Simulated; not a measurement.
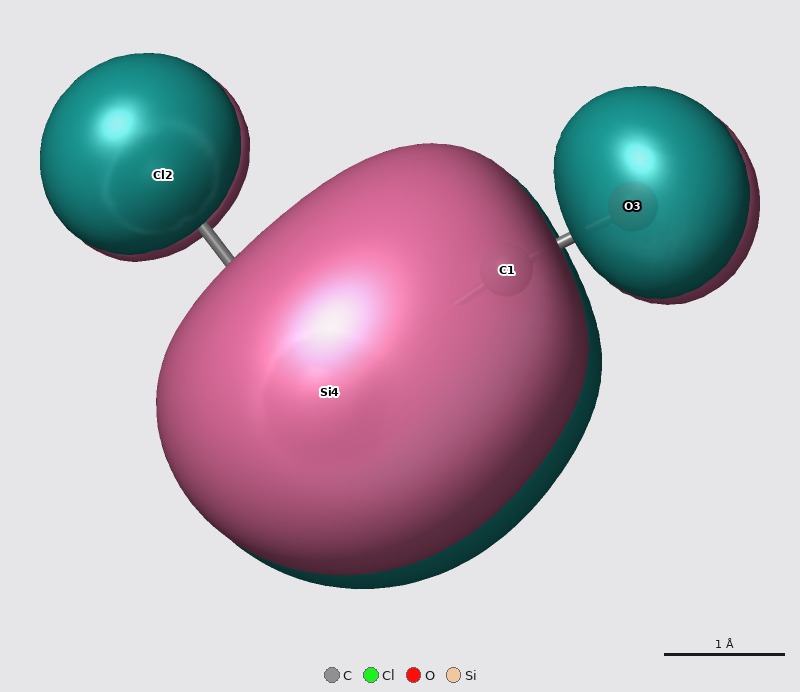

CClOSi (SMILES [O-]C#[Si]Cl) (charge −1). The HOMO at ±0.06 Å⁻³ᐟ² (teal and pink are the two phases), seen across its widest extent.

Geometry: B3LYP-D3(BJ)/def2-SVPD.

Level of theory: isolated molecule in a Gaussian basis; Kohn-Sham density functional theory, functional PBE0.

```xyz
4

C     0.1266   -0.0632    0.8989
Cl    0.0893    0.2583   -2.0794
O     0.8717   -0.4727    1.7279
Si   -1.1531    0.6045   -0.1742
```

**Describe this orbital and give its energy.**

By Hirshfeld shares it lies mainly on Si4 (about 50 %), C1 (about 25 %), O3 (about 15 %) and Cl2 (about 5 %); it changes sign across the molecular plane (π type); π-bonding across C1–Si4; π-antibonding (a node) across C1–O3. Its energy is −0.07 eV.

Cost: the run behind this (4 atoms in its input) needed 11 s on one thread of Intel Xeon at 2.5 GHz (Skylake/Cascade Lake). The host was shared with other jobs. The program was a development build.
